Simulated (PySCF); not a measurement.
C7H10 (SMILES C=CC(C=C)C=C)

```yaml
atoms:
  - { symbol: C, position_ang: [-0.9778, -0.1862, 2.5457] }
  - { symbol: C, position_ang: [-1.0406, -0.1429, 1.2291] }
  - { symbol: C, position_ang: [0.1571, -0.1340, 0.3164] }
  - { symbol: C, position_ang: [0.1332, -1.3843, -0.5282] }
  - { symbol: C, position_ang: [0.2927, -1.4289, -1.8369] }
  - { symbol: C, position_ang: [0.1338, 1.1196, -0.5083] }
  - { symbol: C, position_ang: [1.1137, 2.0016, -0.5494] }
  - { symbol: H, position_ang: [-1.8633, -0.1928, 3.1589] }
  - { symbol: H, position_ang: [-0.0361, -0.2150, 3.0697] }
  - { symbol: H, position_ang: [-1.9971, -0.1144, 0.7236] }
  - { symbol: H, position_ang: [1.0688, -0.1527, 0.9259] }
  - { symbol: H, position_ang: [-0.0264, -2.2947, 0.0364] }
  - { symbol: H, position_ang: [0.2699, -2.3607, -2.3764] }
  - { symbol: H, position_ang: [0.4611, -0.5411, -2.4232] }
  - { symbol: H, position_ang: [-0.7724, 1.2767, -1.0788] }
  - { symbol: H, position_ang: [2.0244, 1.8655, 0.0111] }
  - { symbol: H, position_ang: [1.0519, 2.8963, -1.1458] }
```

Geometry: GFN2-xTB.

Computed with PBE0/pcSseg-1, SCF density, gas phase, non-relativistic (PySCF 2.14.0).

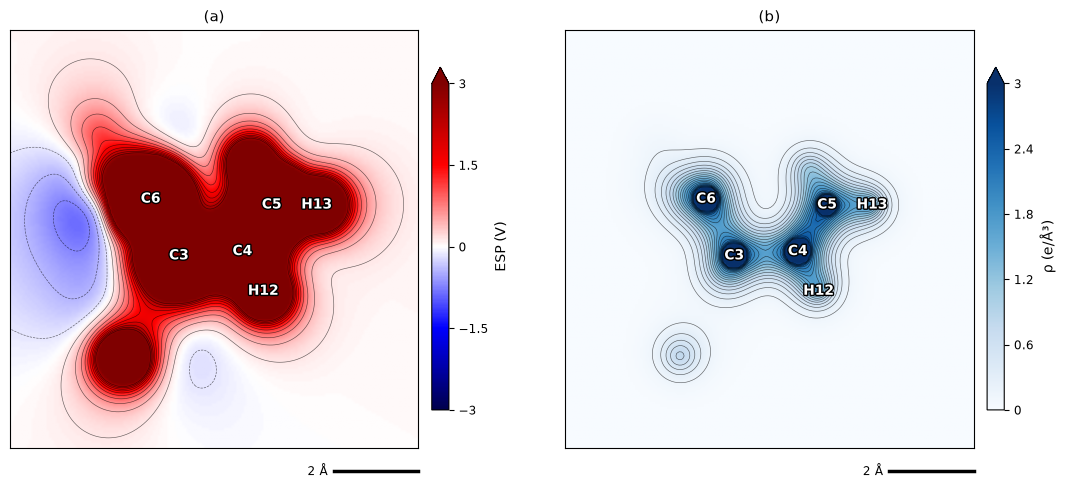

Figure 1. (a) electrostatic potential; (b) total electron density on the plane of atoms C4, C3 and C6.

> Describe what can be read from this map.

- Atoms in the plane: C and H.
- C–C (1.32 Å): ρ is about 2.3 e/Å³ halfway.
- C–H (1.08 Å): ρ is about 2 e/Å³ halfway.
- C–C (1.50 Å): ρ at the midpoint is about 1.7 e/Å³.
- In this plane, outside the dense part of the molecule, the potential is most negative (−0.9 V) near C7, which lies off the plane.

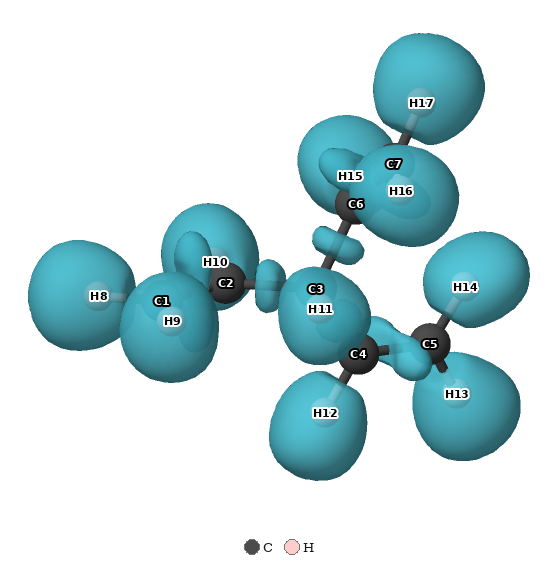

Figure 2. Isosurface of the ELF at 0.85 (cyan), seen at a tilt. Only the valence region is drawn (cores and ρ < 0.01 e/Å³ removed).

> What do the ELF domains correspond to?

The surface consists of six regions between bonded C–C atoms (shared pairs) and ten regions around hydrogen nuclei. Along the contacts the grid gives the following. C–C (1.32 Å): the ELF peaks at about 0.90 between the atoms; a multiple bond. C–H (1.08 Å): the ELF climbs to about 1 towards the hydrogen, as it does in any bond to H; an ordinary covalent bond to hydrogen.

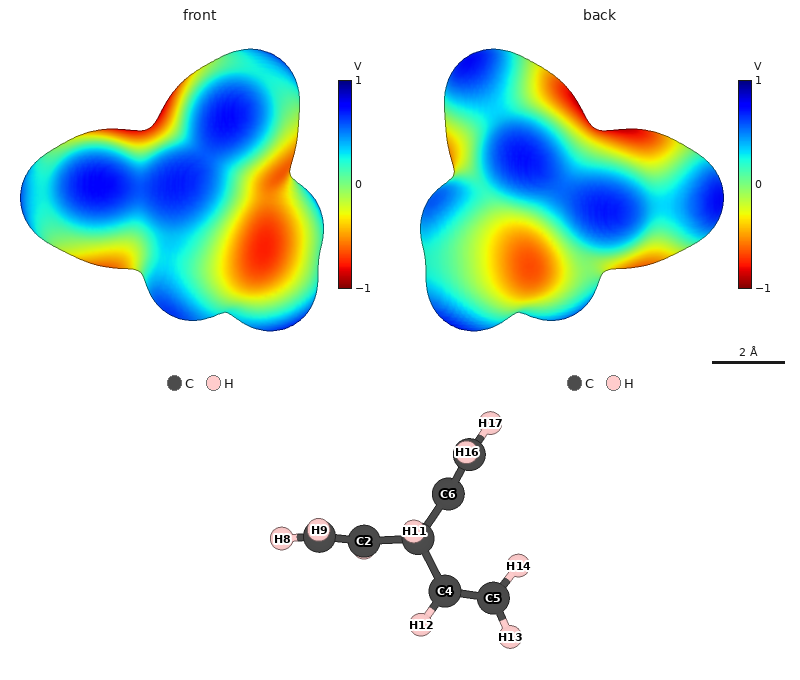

Figure 3. The molecular electrostatic potential painted on the density surface at 0.002 e/bohr³, seen from the front and from behind; the colour scale runs from red (negative) to blue (positive). The bare structure is drawn below in the same view.

> Where is the surface potential most negative and most positive?

The most negative region (about −0.8 V) lies over the π face of C1, C2, C6 and C7, the most positive (about +0.7 V) over the H atoms.

> How polar is the molecule by this calculation?

Its dipole moment is 0.05 D.

The PBE0/pcSseg-1 NMR shielding run behind this (17 atoms in its input) took 31 s of wall time on one thread of Arm Neoverse V1, with a peak memory of 0.76 GiB. The host was shared with other jobs, which can slow a run.
